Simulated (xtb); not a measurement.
# Geometry relaxation of Sn₂N₂H₆ (part 1 of 3)

System: Sn₂N₂H₆ (cyclo-(H2SnNH)2).
Method: GFN2-xTB (xtb 6.7.1).

The geometry comes from this level: GFN2-xTB.

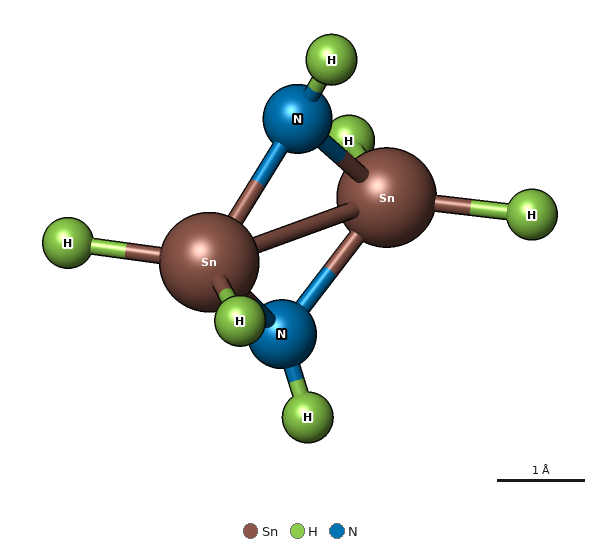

**Figure 1.** The structure as given in the input (ball-and-stick view, seen at a tilt). Sticks mark near contacts. Bond lengths as drawn: H–N 1.01 Å, H–Sn 1.66 to 1.70 Å, N–Sn 2.03 Å and Sn–Sn 3.02 Å.

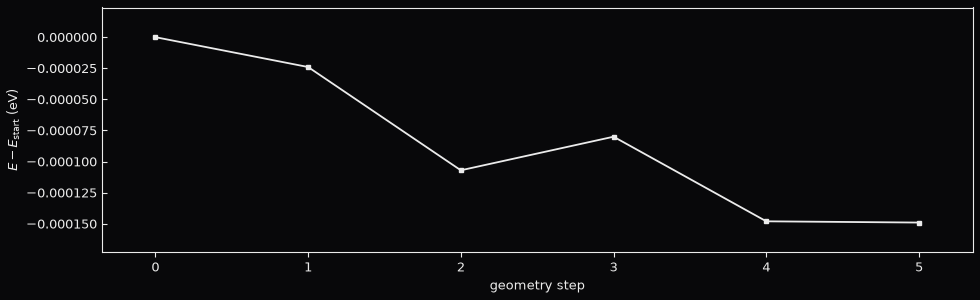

**Figure 2.** Progress of the relaxation, step by step (steps are counted from 0). Over 5 geometry steps the energy falls by next to nothing (0.0 eV). The atom that moves furthest after the best rigid fit is H10 (0.013 Å). Largest moves by element: H 0.013 Å, N 0.007 Å, Sn 0.001 Å. (Atoms are counted from 1 in the order of the input.)

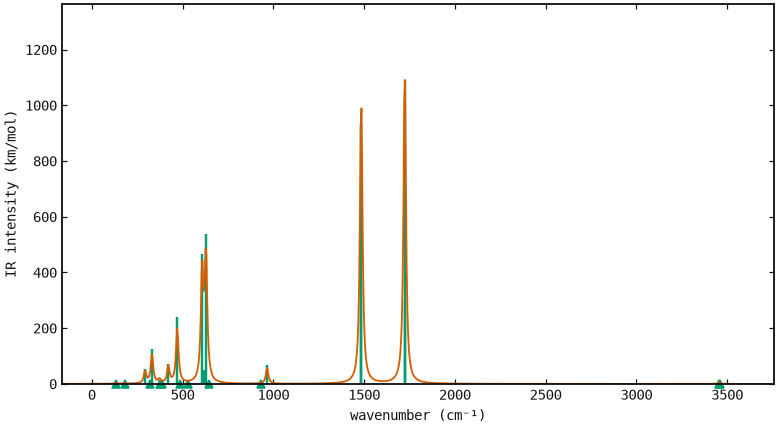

**Figure 3.** Harmonic infrared spectrum, unscaled: sticks (degenerate modes added up, dark ones marked on the axis) with a Lorentzian envelope of 16 cm⁻¹ full width, scaled to the tallest stick. 24 modes from 135 to 3459 cm⁻¹, none imaginary. The strongest line is at 1724 cm⁻¹ (1091 km/mol).

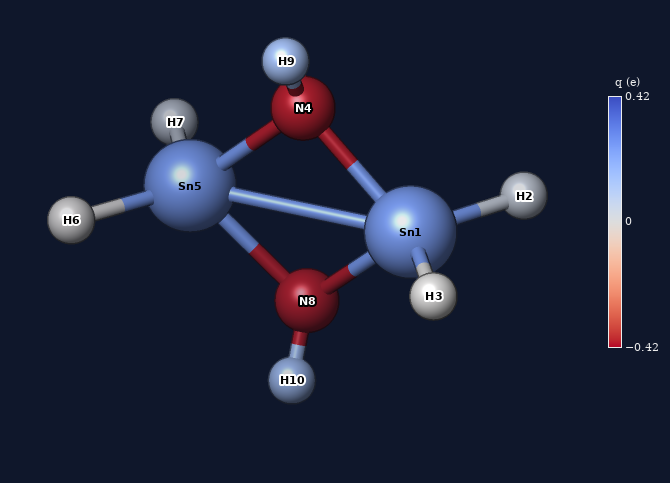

**Figure 4.** Mulliken charges, as the colour of each atom (ball-and-stick view, seen at a tilt; atoms are numbered from 1 in the order of the input). By element: Sn +0.24, H 0.00 to +0.14 and N −0.40 e.

The input that produced these results follows, with the program's output.

## The input (geom.xyz)
```
10
H6N2Sn2
Sn     0.890690    -0.422120    -1.142780
H      0.833540     0.270540    -2.653550
H      2.051280    -1.653380    -1.018520
N      0.854080     1.023550     0.282100
Sn    -0.923040     0.473980     1.096480
H     -0.931110    -0.180110     2.661800
H     -2.039600     1.689110     0.888260
N     -0.996200    -0.799970    -0.485680
H      1.656120     1.322360     0.811670
H     -1.395770    -1.723940    -0.439780
```

Launch command:
```bash
xtb geom.xyz --gfn 2 --ohess vtight > geom.out 2> xtb.err
```

## Log
```
* xtb version 6.7.1
   ID    Z sym.   atoms
    1   50 Sn     1, 5
    2    1 H      2, 3, 6, 7, 9, 10
    3    7 N      4, 8

           -------------------------------------------------
          |                Calculation Setup                |
           -------------------------------------------------

          program call               : xtb geom.xyz --gfn 2 --ohess vtight
          coordinate file            : geom.xyz
          omp threads                :                     1

           -------------------------------------------------
          |                 G F N 2 - x T B                 |
           -------------------------------------------------

      * Hamiltonian:
        H0-scaling (s, p, d)           1.850000    2.230000    2.230000
        zeta-weighting                 0.500000
      * Dispersion:
        s8                             2.700000
        a1                             0.520000
        a2                             5.000000
        s9                             5.000000
      * Repulsion:
        kExp                           1.500000    1.000000
        rExp                           1.000000
      * Coulomb:
        alpha                          2.000000
        third order                    shell-resolved
        anisotropic                    true
        a3                             3.000000
        a5                             4.000000
        cn-shift                       1.200000
        cn-exp                         4.000000
        max-rad                        5.000000

          ...................................................
          :                      SETUP                      :
          :.................................................:
          :  # basis functions                  34          :
          :  # atomic orbitals                  32          :
          :  # shells                           16          :
          :  # electrons                        24          :
          :  max. iterations                   250          :
          :  Hamiltonian                  GFN2-xTB          :
          :  restarted?                      false          :
          :  GBSA solvation                  false          :
          :  PC potential                    false          :
          :  electronic temp.          300.0000000     K    :
          :  accuracy                    1.0000000          :
          :  -> integral cutoff          0.2500000E+02      :
          :  -> integral neglect         0.1000000E-07      :
          :  -> SCF convergence          0.1000000E-05 Eh   :
          :  -> wf. convergence          0.1000000E-03 e    :
          :  Broyden damping             0.4000000          :
          :  net charge                          0          :
          :  unpaired electrons                  0          :
          ...................................................

 iter      E             dE          RMSdq      gap      omega  full diag
   1    -11.9567309 -0.119567E+02  0.140E+01    2.11       0.0  T
   2    -12.0430481 -0.863172E-01  0.153E+01    5.43       1.0  T
   3    -12.9680946 -0.925047E+00  0.866E+00    4.76       1.0  T
   4    -13.0510562 -0.829616E-01  0.250E+00    3.12       1.0  T
   5    -13.0521560 -0.109977E-02  0.125E+00    3.24       1.0  T
   6    -13.0694067 -0.172507E-01  0.171E-01    3.59       1.0  T
   7    -13.0693589  0.477784E-04  0.130E-01    3.56       1.0  T
   8    -13.0694116 -0.527106E-04  0.502E-02    3.58       1.0  T
   9    -13.0694142 -0.256684E-05  0.309E-02    3.60       1.0  T
  10    -13.0694156 -0.137740E-05  0.251E-02    3.60       1.3  T
  11    -13.0694197 -0.413301E-05  0.458E-03    3.59       6.9  T
  12    -13.0694198 -0.116890E-06  0.983E-04    3.59      32.2  T
  13    -13.0694198 -0.454374E-08  0.169E-04    3.59     186.6  T

   *** convergence criteria satisfied after 13 iterations ***

         #    Occupation            Energy/Eh            Energy/eV
      -------------------------------------------------------------
         1        2.0000           -0.8090333             -22.0149
       ...           ...                  ...                  ...
         6        2.0000           -0.4614258             -12.5560
         7        2.0000           -0.4600290             -12.5180
         8        2.0000           -0.4513354             -12.2815
         9        2.0000           -0.4425652             -12.0428
        10        2.0000           -0.4272401             -11.6258
        11        2.0000           -0.3883559             -10.5677
        12        2.0000           -0.3722153             -10.1285 (HOMO)
        13                         -0.2402033              -6.5363 (LUMO)
        14                         -0.2122278              -5.7750
        15                         -0.1839140              -5.0046
        16                         -0.1425537              -3.8791
        17                         -0.1362138              -3.7066
       ...                                ...                  ...
        32                          0.8509598              23.1558
      -------------------------------------------------------------
                  HL-Gap            0.1320120 Eh            3.5922 eV
             Fermi-level           -0.3062093 Eh           -8.3324 eV

 SCC (total)                   0 d,  0 h,  0 min,  0.017 sec
 SCC setup                      ...        0 min,  0.000 sec (  0.809%)
 Dispersion                     ...        0 min,  0.000 sec (  0.486%)
 classical contributions        ...        0 min,  0.000 sec (  0.160%)
 integral evaluation            ...        0 min,  0.002 sec ( 12.369%)
 iterations                     ...        0 min,  0.009 sec ( 53.355%)
 molecular gradient             ...        0 min,  0.005 sec ( 31.335%)
 printout                       ...        0 min,  0.000 sec (  1.335%)

         :::::::::::::::::::::::::::::::::::::::::::::::::::::
         ::                     SUMMARY                     ::
         :::::::::::::::::::::::::::::::::::::::::::::::::::::
         :: total energy             -13.003669858798 Eh    ::
         :: gradient norm              0.000875916072 Eh/a0 ::
         :: HOMO-LUMO gap              3.592229094854 eV    ::
         ::.................................................::
         :: SCC energy               -13.069412306060 Eh    ::
         :: -> isotropic ES            0.037107482186 Eh    ::
         :: -> anisotropic ES         -0.005759512773 Eh    ::
         :: -> anisotropic XC          0.005377925010 Eh    ::
         :: -> dispersion             -0.007135316316 Eh    ::
         :: repulsion energy           0.065742447262 Eh    ::
         :: add. restraining           0.000000000000 Eh    ::
         :: total charge               0.000000000000 e     ::
         :::::::::::::::::::::::::::::::::::::::::::::::::::::

      -----------------------------------------------------------
     |                   =====================                   |
     |                        A N C O P T                        |
     |                   =====================                   |
     |               Approximate Normal Coordinate               |
     |                Rational Function Optimizer                |
      -----------------------------------------------------------
      -----------------------------------------------------------
     |                   =====================                   |
     |                        A N C O P T                        |
     |                   =====================                   |
     |               Approximate Normal Coordinate               |
     |                Rational Function Optimizer                |
      -----------------------------------------------------------

          ...................................................
          :                      SETUP                      :
          :.................................................:
          :   optimization level         verytight          :
          :   max. optcycles                   200          :
          :   ANC micro-cycles                  20          :
          :   degrees of freedom                24          :
          :.................................................:
          :   RF solver                   davidson          :
          :   write xtbopt.log                true          :
          :   linear?                        false          :
          :   energy convergence         0.1000000E-06 Eh   :
          :   grad. convergence          0.2000000E-03 Eh/α :
          :   maxmium RF displ.          1.0000000          :
          :   Hlow (freq-cutoff)         0.1000000E-01      :
          :   Hmax (freq-cutoff)         5.0000000          :
          :   S6 in model hess.         20.0000000          :
          ...................................................

generating ANC from exact Hessian ...
Using Lindh-Hessian (1995)
 Shifting diagonal of input Hessian by    9.7880914272164173E-003
 Lowest  eigenvalues of input Hessian
    0.000000    0.000000    0.000000    0.000000    0.000000    0.000000
    0.010000    0.011277    0.011985    0.012413    0.012546    0.013434
    0.013618    0.013627    0.015244    0.022215    0.037961    0.043749
 Highest eigenvalues
    0.245342    0.343214    0.359729    0.461198    1.168995    1.177033

........................................................................
.............................. CYCLE    1 ..............................
........................................................................

 iter      E             dE          RMSdq      gap      omega  full diag
   1    -13.0694198 -0.130694E+02  0.733E-05    3.59       0.0  T
   2    -13.0694198  0.265388E-11  0.871E-05    3.59     363.2  T
   3    -13.0694198 -0.244924E-10  0.543E-05    3.59     582.7  T
     SCC iter.                  ...        0 min,  0.002 sec
     gradient                   ...        0 min,  0.004 sec
 * total energy  :   -13.0036699 Eh     change       -0.4394529E-10 Eh
   gradient norm :     0.0008759 Eh/α   predicted     0.0000000E+00 (-100.00%)
   displ. norm   :     0.0220465 α      lambda       -0.5097669E-05
   maximum displ.:     0.0119793 α      in ANC's #4, #3, #9, ...

........................................................................
.............................. CYCLE    2 ..............................
........................................................................

 iter      E             dE          RMSdq      gap      omega  full diag
   1    -13.0694092 -0.130694E+02  0.999E-02    3.59       0.0  T
   2    -13.0694105 -0.124353E-05  0.432E-02    3.59       1.0  T
   3    -13.0694104  0.128306E-06  0.428E-02    3.59       1.0  T
   4    -13.0694111 -0.772356E-06  0.640E-03    3.59       4.9  T
   5    -13.0694114 -0.245847E-06  0.474E-03    3.59       6.7  T
   6    -13.0694114 -0.431379E-09  0.216E-03    3.59      14.6  T
   7    -13.0694114 -0.393034E-07  0.130E-03    3.59      24.3  T
   8    -13.0694114 -0.229663E-08  0.319E-04    3.59      99.1  T
   9    -13.0694114 -0.201185E-09  0.856E-05    3.59     369.6  T
     SCC iter.                  ...        0 min,  0.005 sec
     gradient                   ...        0 min,  0.004 sec
 * total energy  :   -13.0036707 Eh     change       -0.8661237E-06 Eh
   gradient norm :     0.0007248 Eh/α   predicted    -0.2548280E-05 ( 194.22%)
   displ. norm   :     0.0148949 α      lambda       -0.4202608E-05
   maximum displ.:     0.0085269 α      in ANC's #4, #13, #10, ...
```

Timing: the xtb run behind this (10 atoms in its input) took 0.84 s of wall time on one thread of Intel Xeon Platinum 8259CL (Skylake/Cascade Lake). The host was shared, so the time is rough.
